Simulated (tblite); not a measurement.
**C4H14SSi2: geometry relaxation**

C4H14SSi2, SMILES CC(C)(C)[SiH2]S[SiH3], computed with GFN2-xTB geometry optimisation, gas phase (tblite 0.8.0).

It belongs to a series of runs on one base structure; here: terminal N group replaced by H.

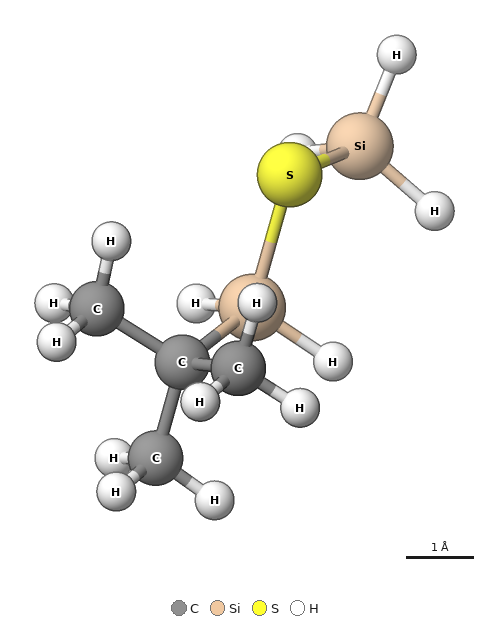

**Figure 1.** The starting structure (ball-and-stick view, seen at a tilt).

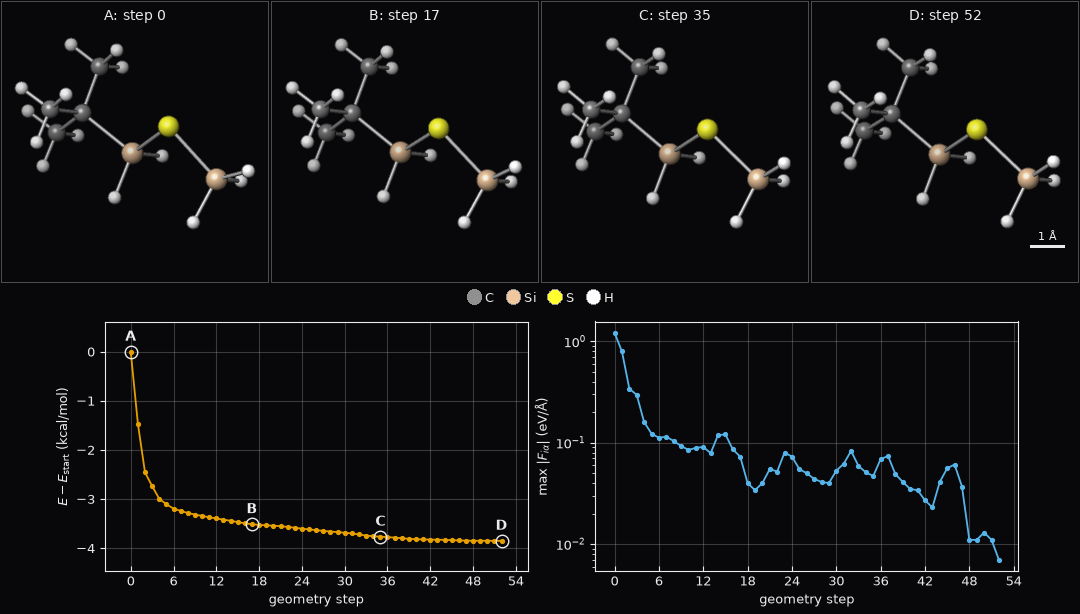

**Figure 2.** Frames of the relaxation (ball-and-stick view, seen at a tilt) above the curves, on which the letters mark them (steps are counted from 0).

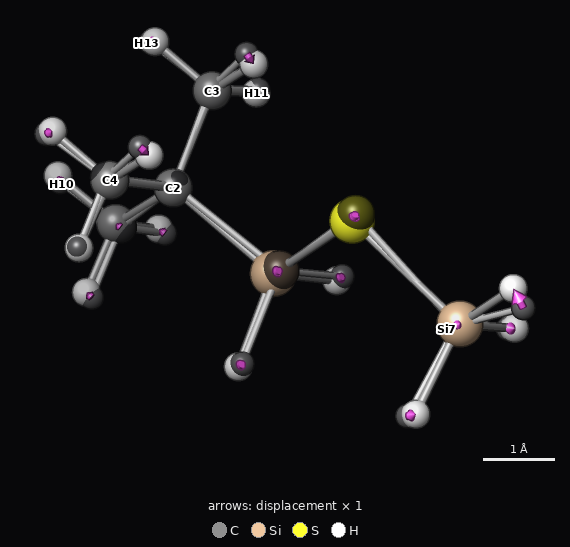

**Figure 3.** Start (faint) and end (solid) with the displacements as pink arrows, at true length (ball-and-stick view, seen at a tilt). The two geometries are laid on each other by the best rigid fit. H20 moves most after the best rigid fit: 0.32 Å. By element the largest moves are H 0.32 Å, S 0.16 Å, Si 0.16 Å, C 0.09 Å. Among the contacts that change: C2–Si5 1.968 → 1.909 Å, Si7–H21 1.492 → 1.458 Å, Si7–H20 1.479 → 1.452 Å, C1–C2 1.552 → 1.528 Å. Among the angles that change: Si5–S6–Si7 94.9° → 102.9°, S6–Si7–H20 109.2° → 103.0°, H20–Si7–H21 109.1° → 113.0°. Over 52 geometry steps the energy falls by 3.85 kcal/mol. Largest force component: 1.2 eV/Å at the start, 0.007 eV/Å at the end. (Atoms are counted from 1 in the order of the input.)

The input and output of the run follow.

Input file
```
{"job": {"kind": "relax", "xc": "GFN2-xTB", "basis": "xTB"}, "charge": 0, "multiplicity": 1}
C     -1.767800    -0.743400     1.341700
C     -1.088500    -0.048100     0.131900
C     -1.564800    -0.736000    -1.153100
C     -1.510400     1.440100     0.112200
Si     0.861600    -0.221000     0.333600
S      1.822600     0.728100    -1.332200
Si     3.808400     0.283500    -0.672800
H     -1.474700    -0.278100     2.298600
H     -1.521200    -1.810100     1.396300
H     -2.871400    -0.663300     1.269100
H     -1.303200    -1.795600    -1.185000
H     -1.154200    -0.260900    -2.047200
H     -2.670400    -0.670000    -1.232300
H     -2.595800     1.525500     0.051500
H     -1.087600     1.974000    -0.735400
H     -1.191500     1.957500     1.041200
H      1.218900    -1.656200     0.354800
H      1.278800     0.432500     1.589000
H      3.982600    -1.187100    -0.576100
H      4.777600     0.832900    -1.645300
H      4.042100     0.912800     0.659100
```

The first line tells a small driver script what to run in tblite; the rest is the geometry in Å.

Launch command:
```bash
OMP_NUM_THREADS=1 python <driver script> task.json out
```

What the program printed
```
step      E/eV     max force
  0    -611.24481    1.245
  1    -611.30827    0.805
  2    -611.35133    0.430
  3    -611.36339    0.359
  4    -611.37468    0.189
  5    -611.37944    0.157
  6    -611.38327    0.136
  7    -611.38534    0.138
  8    -611.38716    0.110
  9    -611.38853    0.095
 10    -611.38978    0.092
 11    -611.39090    0.110
 12    -611.39199    0.108
 13    -611.39302    0.107
 14    -611.39407    0.121
 15    -611.39518    0.123
 16    -611.39624    0.100
 17    -611.39709    0.073
 18    -611.39766    0.049
 19    -611.39805    0.043
 20    -611.39838    0.044
 21    -611.39882    0.057
 22    -611.39943    0.055
 23    -611.40020    0.081
 24    -611.40099    0.074
 25    -611.40168    0.060
 26    -611.40232    0.055
 27    -611.40297    0.057
 28    -611.40355    0.048
 29    -611.40404    0.055
 30    -611.40454    0.061
 31    -611.40521    0.063
 32    -611.40613    0.084
 33    -611.40706    0.059
 34    -611.40770    0.054
 35    -611.40811    0.050
 36    -611.40846    0.072
 37    -611.40890    0.076
 38    -611.40944    0.049
 39    -611.40995    0.046
 40    -611.41031    0.035
 41    -611.41052    0.037
 42    -611.41064    0.027
 43    -611.41075    0.028
 44    -611.41090    0.043
 45    -611.41113    0.057
 46    -611.41141    0.062
 47    -611.41160    0.038
 48    -611.41166    0.012
 49    -611.41168    0.011
 50    -611.41170    0.014
 51    -611.41172    0.012
 52    -611.41173    0.009
```

Trajectory as extended XYZ (Å, eV, eV/Å), 10 of the 53 frames kept, from step=0 to step=52
```
21
Properties=species:S:1:pos:R:3:forces:R:3 step=0 energy=-611.24481
C    -1.7678   -0.7434    1.3417   -0.1690   0.2600   0.0220
C    -1.0885   -0.0481    0.1319    0.3110  -0.0590   0.3930
C    -1.5648   -0.7360   -1.1531   -0.5620   0.1240  -0.1490
C    -1.5104    1.4401    0.1122    0.1880  -0.1320   0.5450
Si    0.8616   -0.2210    0.3336   -1.2170  -0.1450   0.2210
S     1.8226    0.7281   -1.3322    0.1790  -0.0470   0.0770
Si    3.8084    0.2835   -0.6728    0.8130  -0.0170   0.1860
H    -1.4747   -0.2781    2.2986   -0.0340  -0.1670  -0.4880
H    -1.5212   -1.8101    1.3963    0.0280   0.3260  -0.1050
H    -2.8714   -0.6633    1.2691    0.5830  -0.0020  -0.0570
H    -1.3032   -1.7956   -1.1850    0.0500   0.1560   0.1390
H    -1.1542   -0.2609   -2.0472    0.0560  -0.0030   0.2060
H    -2.6704   -0.6700   -1.2323    0.5530  -0.0150   0.0880
H    -2.5958    1.5255    0.0515    0.0250  -0.0710  -0.0090
H    -1.0876    1.9740   -0.7354    0.1000  -0.1270   0.0040
H    -1.1915    1.9575    1.0412   -0.1230  -0.3590  -0.5310
H     1.2189   -1.6562    0.3548   -0.0080   0.2980  -0.0190
H     1.2788    0.4325    1.5890   -0.0030  -0.0980  -0.2290
H     3.9826   -1.1871   -0.5761   -0.1320   0.4490  -0.0160
H     4.7776    0.8329   -1.6453   -0.4680  -0.1170   0.2090
H     4.0421    0.9128    0.6591   -0.1690  -0.2490  -0.4890
21
Properties=species:S:1:pos:R:3:forces:R:3 step=6 energy=-611.38327
C    -1.7656   -0.7334    1.3332   -0.0320   0.0010   0.0240
C    -1.0984   -0.0498    0.1390    0.0730  -0.0080   0.0530
C    -1.5721   -0.7267   -1.1465   -0.0580   0.0000  -0.0330
C    -1.5087    1.4232    0.1197    0.0090   0.0260   0.0390
Si    0.7911   -0.2227    0.3372    0.0180  -0.0240   0.0240
S     1.8463    0.7031   -1.2890   -0.0680   0.0630  -0.0990
Si    3.8443    0.2805   -0.6643    0.1120  -0.0090   0.0370
H    -1.4640   -0.2747    2.2733    0.0170   0.0180  -0.0440
H    -1.5089   -1.7895    1.3791    0.0220   0.0040  -0.0320
H    -2.8499   -0.6545    1.2533    0.0030   0.0030  -0.0010
H    -1.2961   -1.7792   -1.1631    0.0150  -0.0100   0.0350
H    -1.1407   -0.2497   -2.0235    0.0330   0.0360   0.0190
H    -2.6579   -0.6635   -1.2227   -0.0020   0.0120  -0.0220
H    -2.5919    1.5096    0.0516   -0.0420   0.0070  -0.0210
H    -1.0712    1.9423   -0.7290    0.0380  -0.0320  -0.0500
H    -1.1878    1.9328    1.0274   -0.0020  -0.0430   0.0040
H     1.2087   -1.6238    0.3539   -0.0480  -0.0650   0.0070
H     1.2684    0.4193    1.5606   -0.0410   0.0330   0.0650
H     3.9729   -1.1654   -0.5737    0.0240  -0.0650   0.0190
H     4.7422    0.8398   -1.6566   -0.0960   0.0460  -0.0770
H     4.0305    0.8993    0.6395    0.0230   0.0070   0.0520
21
Properties=species:S:1:pos:R:3:forces:R:3 step=12 energy=-611.39199
C    -1.7649   -0.7323    1.3310   -0.0070  -0.0070   0.0290
C    -1.0971   -0.0505    0.1412    0.0510   0.0040  -0.0030
C    -1.5715   -0.7229   -1.1440   -0.0130  -0.0150  -0.0470
C    -1.5069    1.4196    0.1188    0.0140   0.0360   0.0130
Si    0.7935   -0.2254    0.3409    0.0170   0.0010   0.0000
S     1.8502    0.7051   -1.2903   -0.0190  -0.0540   0.0910
Si    3.8548    0.2773   -0.6584   -0.0530   0.0190  -0.0270
H    -1.4577   -0.2683    2.2647    0.0010  -0.0070   0.0380
H    -1.5026   -1.7862    1.3699   -0.0020  -0.0350   0.0240
H    -2.8485   -0.6532    1.2521   -0.0140  -0.0060   0.0060
H    -1.2944   -1.7747   -1.1529    0.0010  -0.0270  -0.0260
H    -1.1301   -0.2403   -2.0124    0.0210  -0.0080  -0.0300
H    -2.6567   -0.6574   -1.2295    0.0190   0.0120  -0.0030
H    -2.5902    1.5097    0.0446   -0.0070   0.0050  -0.0170
H    -1.0606    1.9255   -0.7333    0.0190   0.0380  -0.0080
H    -1.1873    1.9227    1.0295    0.0020   0.0260  -0.0090
H     1.1882   -1.6375    0.3570   -0.0270   0.0330   0.0110
H     1.2497    0.4248    1.5736   -0.0280  -0.0250  -0.0240
H     3.9824   -1.1724   -0.5668    0.0330   0.0200   0.0040
H     4.7012    0.8574   -1.6854   -0.0420   0.0050  -0.0060
H     4.0397    0.8960    0.6490    0.0330  -0.0150  -0.0170
21
Properties=species:S:1:pos:R:3:forces:R:3 step=17 energy=-611.39709
C    -1.7625   -0.7341    1.3343   -0.0090   0.0040  -0.0200
C    -1.0925   -0.0512    0.1415   -0.0730   0.0030  -0.0070
C    -1.5645   -0.7224   -1.1495    0.0160   0.0100   0.0250
C    -1.4996    1.4228    0.1158   -0.0100  -0.0160  -0.0180
Si    0.7915   -0.2316    0.3514   -0.0630  -0.0150   0.0330
S     1.8425    0.6949   -1.2711   -0.0250   0.0120  -0.0230
Si    3.8497    0.2783   -0.6594    0.0020   0.0000  -0.0090
H    -1.4561   -0.2707    2.2702   -0.0020  -0.0160  -0.0160
H    -1.5021   -1.7901    1.3749    0.0010   0.0260   0.0050
H    -2.8464   -0.6559    1.2562   -0.0050   0.0040  -0.0020
H    -1.2957   -1.7777   -1.1595    0.0010   0.0240  -0.0110
H    -1.1158   -0.2409   -2.0163    0.0090  -0.0250   0.0140
H    -2.6482   -0.6481   -1.2385    0.0030   0.0070  -0.0100
H    -2.5831    1.5138    0.0321    0.0180   0.0010  -0.0060
H    -1.0478    1.9297   -0.7348    0.0120  -0.0050   0.0280
H    -1.1874    1.9288    1.0276    0.0050   0.0010  -0.0120
H     1.1642   -1.6449    0.3652    0.0310  -0.0360   0.0230
H     1.2269    0.4228    1.5839    0.0300  -0.0060   0.0420
H     4.0052   -1.1667   -0.5608    0.0150  -0.0160  -0.0180
H     4.6502    0.8732   -1.7105    0.0260   0.0150  -0.0260
H     4.0623    0.8868    0.6467    0.0190   0.0250   0.0080
21
Properties=species:S:1:pos:R:3:forces:R:3 step=23 energy=-611.40020
C    -1.7726   -0.7331    1.3329    0.0000  -0.0100   0.0210
C    -1.1008   -0.0515    0.1426    0.0280  -0.0140   0.0240
C    -1.5628   -0.7202   -1.1509    0.0140  -0.0100  -0.0160
C    -1.4984    1.4233    0.1126    0.0160   0.0140   0.0060
Si    0.7813   -0.2427    0.3718    0.0280  -0.0130   0.0110
S     1.8296    0.6854   -1.2553   -0.0280   0.0020  -0.0020
Si    3.8457    0.2832   -0.6678    0.0800  -0.0030   0.0110
H    -1.4587   -0.2742    2.2676   -0.0350   0.0320   0.0130
H    -1.5038   -1.7860    1.3762   -0.0410  -0.0240  -0.0210
H    -2.8570   -0.6568    1.2596    0.0060  -0.0020  -0.0030
H    -1.2960   -1.7744   -1.1636   -0.0150  -0.0450   0.0310
H    -1.0996   -0.2474   -2.0131    0.0110   0.0450  -0.0220
H    -2.6445   -0.6400   -1.2530   -0.0060   0.0020  -0.0100
H    -2.5794    1.5219    0.0191   -0.0060   0.0080  -0.0080
H    -1.0322    1.9289   -0.7292    0.0070  -0.0040  -0.0440
H    -1.1872    1.9303    1.0232   -0.0130  -0.0020   0.0480
H     1.1632   -1.6571    0.3855   -0.0050   0.0240   0.0230
H     1.2257    0.4109    1.6051   -0.0070  -0.0290  -0.0070
H     4.0252   -1.1617   -0.5705   -0.0100   0.0290  -0.0250
H     4.6299    0.8860   -1.7306   -0.0110  -0.0070   0.0120
H     4.0834    0.8922    0.6372   -0.0120   0.0050  -0.0430
21
Properties=species:S:1:pos:R:3:forces:R:3 step=29 energy=-611.40404
C    -1.7884   -0.7332    1.3341   -0.0250   0.0050  -0.0060
C    -1.1051   -0.0547    0.1483    0.0350  -0.0050   0.0110
C    -1.5541   -0.7194   -1.1538   -0.0100   0.0050   0.0140
C    -1.4903    1.4248    0.1107   -0.0010  -0.0140   0.0090
Si    0.7754   -0.2589    0.3998    0.0330   0.0050  -0.0120
S     1.8174    0.6708   -1.2306    0.0220   0.0000   0.0030
Si    3.8532    0.2921   -0.6833   -0.0150   0.0090  -0.0120
H    -1.4808   -0.2687    2.2689   -0.0150  -0.0350   0.0030
H    -1.5268   -1.7887    1.3720   -0.0130   0.0080   0.0340
H    -2.8718   -0.6564    1.2594   -0.0280   0.0250  -0.0400
H    -1.3044   -1.7792   -1.1567    0.0140   0.0190  -0.0140
H    -1.0745   -0.2443   -2.0077    0.0160  -0.0380   0.0190
H    -2.6334   -0.6273   -1.2767    0.0010   0.0130   0.0200
H    -2.5686    1.5353   -0.0021   -0.0070  -0.0210  -0.0020
H    -1.0088    1.9208   -0.7300    0.0170   0.0050   0.0360
H    -1.1945    1.9281    1.0300    0.0110  -0.0010  -0.0260
H     1.1618   -1.6711    0.4263   -0.0170   0.0050  -0.0040
H     1.2229    0.3820    1.6381   -0.0170   0.0030  -0.0080
H     4.0490   -1.1495   -0.5978   -0.0040  -0.0030  -0.0090
H     4.6045    0.9056   -1.7616    0.0080   0.0070  -0.0140
H     4.1084    0.9089    0.6122   -0.0060   0.0090  -0.0020
21
Properties=species:S:1:pos:R:3:forces:R:3 step=35 energy=-611.40811
C    -1.8164   -0.7327    1.3335   -0.0010   0.0050  -0.0040
C    -1.0999   -0.0624    0.1615   -0.0200   0.0040  -0.0110
C    -1.5405   -0.7188   -1.1479    0.0100  -0.0120  -0.0020
C    -1.4771    1.4193    0.1127    0.0100   0.0050   0.0080
Si    0.7782   -0.2743    0.4247   -0.0270  -0.0060   0.0180
S     1.8133    0.6595   -1.2090   -0.0080  -0.0020   0.0030
Si    3.8652    0.3061   -0.7078   -0.0420   0.0080  -0.0150
H    -1.5242   -0.2775    2.2773   -0.0160   0.0230   0.0000
H    -1.5711   -1.7914    1.3852   -0.0120  -0.0020  -0.0250
H    -2.8968   -0.6383    1.2293    0.0040   0.0090  -0.0130
H    -1.3092   -1.7821   -1.1516   -0.0020  -0.0150   0.0160
H    -1.0359   -0.2566   -1.9938    0.0050   0.0020   0.0060
H    -2.6158   -0.6037   -1.2871    0.0150  -0.0030   0.0090
H    -2.5526    1.5327   -0.0266    0.0190  -0.0090   0.0070
H    -0.9723    1.9138   -0.7148    0.0040  -0.0120   0.0010
H    -1.1983    1.9266    1.0340   -0.0020  -0.0090   0.0240
H     1.1508   -1.6878    0.4682    0.0140  -0.0260  -0.0400
H     1.2104    0.3541    1.6725    0.0180   0.0470   0.0040
H     4.0713   -1.1348   -0.6363    0.0130   0.0070   0.0090
H     4.5815    0.9310   -1.8045    0.0060  -0.0020   0.0010
H     4.1304    0.9342    0.5801    0.0130  -0.0110   0.0010
21
Properties=species:S:1:pos:R:3:forces:R:3 step=40 energy=-611.41031
C    -1.8356   -0.7302    1.3312   -0.0100   0.0000  -0.0040
C    -1.0983   -0.0672    0.1691    0.0200  -0.0080   0.0190
C    -1.5296   -0.7223   -1.1437    0.0080   0.0070   0.0160
C    -1.4659    1.4162    0.1177    0.0020  -0.0110  -0.0010
Si    0.7761   -0.2870    0.4474    0.0300   0.0020  -0.0060
S     1.8018    0.6518   -1.1945   -0.0350  -0.0010   0.0020
Si    3.8608    0.3166   -0.7253    0.0290  -0.0070   0.0140
H    -1.5561   -0.2751    2.2794   -0.0110  -0.0040  -0.0140
H    -1.6016   -1.7916    1.3831   -0.0140   0.0070   0.0030
H    -2.9125   -0.6236    1.2060   -0.0100  -0.0060   0.0100
H    -1.3114   -1.7888   -1.1419   -0.0020   0.0090   0.0070
H    -1.0106   -0.2650   -1.9835   -0.0020  -0.0130  -0.0020
H    -2.6018   -0.5924   -1.2902    0.0030  -0.0190  -0.0210
H    -2.5387    1.5290   -0.0372   -0.0020   0.0250   0.0060
H    -0.9481    1.9062   -0.7040    0.0050   0.0120   0.0110
H    -1.2000    1.9208    1.0450    0.0020  -0.0120  -0.0060
H     1.1488   -1.7033    0.4732    0.0050   0.0320  -0.0080
H     1.2094    0.3576    1.6892    0.0050  -0.0080  -0.0300
H     4.0887   -1.1209   -0.6541   -0.0030  -0.0050   0.0030
H     4.5683    0.9439   -1.8268   -0.0180   0.0030  -0.0030
H     4.1473    0.9419    0.5595   -0.0020  -0.0010   0.0040
21
Properties=species:S:1:pos:R:3:forces:R:3 step=46 energy=-611.41141
C    -1.8462   -0.7298    1.3298    0.0010   0.0070  -0.0030
C    -1.0979   -0.0694    0.1732   -0.0060   0.0090  -0.0190
C    -1.5240   -0.7255   -1.1404   -0.0160  -0.0110  -0.0170
C    -1.4610    1.4152    0.1213    0.0000   0.0120   0.0120
Si    0.7785   -0.2865    0.4473   -0.0210   0.0030  -0.0040
S     1.7971    0.6525   -1.1957    0.0450  -0.0020   0.0030
Si    3.8614    0.3173   -0.7265   -0.0610   0.0080  -0.0090
H    -1.5718   -0.2741    2.2787   -0.0010  -0.0060   0.0080
H    -1.6183   -1.7921    1.3839    0.0020   0.0010   0.0050
H    -2.9224   -0.6196    1.1987    0.0040   0.0010  -0.0030
H    -1.3090   -1.7924   -1.1321    0.0110  -0.0030  -0.0030
H    -1.0013   -0.2737   -1.9811    0.0060  -0.0100   0.0120
H    -2.5954   -0.5977   -1.2960    0.0060   0.0010  -0.0010
H    -2.5329    1.5362   -0.0358    0.0090   0.0040  -0.0030
H    -0.9373    1.9090   -0.6948   -0.0020  -0.0100   0.0110
H    -1.1966    1.9138    1.0521    0.0030   0.0030   0.0020
H     1.1559   -1.6998    0.4651    0.0070  -0.0010   0.0070
H     1.2172    0.3628    1.6827    0.0070  -0.0060   0.0030
H     4.0906   -1.1196   -0.6554   -0.0010  -0.0120   0.0010
H     4.5554    0.9481   -1.8330    0.0070   0.0080  -0.0130
H     4.1494    0.9424    0.5575   -0.0010   0.0050   0.0100
21
Properties=species:S:1:pos:R:3:forces:R:3 step=52 energy=-611.41173
C    -1.8520   -0.7287    1.3290   -0.0010  -0.0030   0.0040
C    -1.0993   -0.0701    0.1741   -0.0020   0.0000   0.0030
C    -1.5220   -0.7278   -1.1404    0.0060   0.0020   0.0020
C    -1.4581    1.4158    0.1239    0.0010   0.0000  -0.0040
Si    0.7768   -0.2886    0.4507   -0.0010   0.0000  -0.0010
S     1.7957    0.6511   -1.1932   -0.0050   0.0020  -0.0040
Si    3.8584    0.3196   -0.7304    0.0010   0.0000   0.0000
H    -1.5810   -0.2750    2.2798    0.0040   0.0040   0.0010
H    -1.6268   -1.7914    1.3848    0.0050  -0.0040  -0.0020
H    -2.9273   -0.6166    1.1939   -0.0020   0.0020  -0.0030
H    -1.3072   -1.7948   -1.1293   -0.0030   0.0010   0.0030
H    -0.9925   -0.2792   -1.9781    0.0020   0.0010  -0.0040
H    -2.5920   -0.5973   -1.3019    0.0040  -0.0030   0.0000
H    -2.5284    1.5413   -0.0389   -0.0010   0.0000   0.0020
H    -0.9293    1.9078   -0.6894    0.0070   0.0050   0.0000
H    -1.1957    1.9124    1.0563    0.0000  -0.0030  -0.0010
H     1.1588   -1.7007    0.4702    0.0000  -0.0040   0.0020
H     1.2197    0.3587    1.6856   -0.0010   0.0000   0.0030
H     4.0931   -1.1172   -0.6602   -0.0060   0.0030   0.0000
H     4.5479    0.9526   -1.8400   -0.0020  -0.0010   0.0020
H     4.1522    0.9452    0.5529   -0.0060  -0.0010  -0.0020
```

Results in brief

| quantity | value |
| --- | --- |
| outcome | converged |
| total energy | −611.4117 eV |
| hardware | 1 CPU thread, shared host |
| wall time | 0.84 s |
| peak memory | 0.18 GiB |

Hardware used: one thread of Arm Neoverse N1. The machine was shared with other jobs.
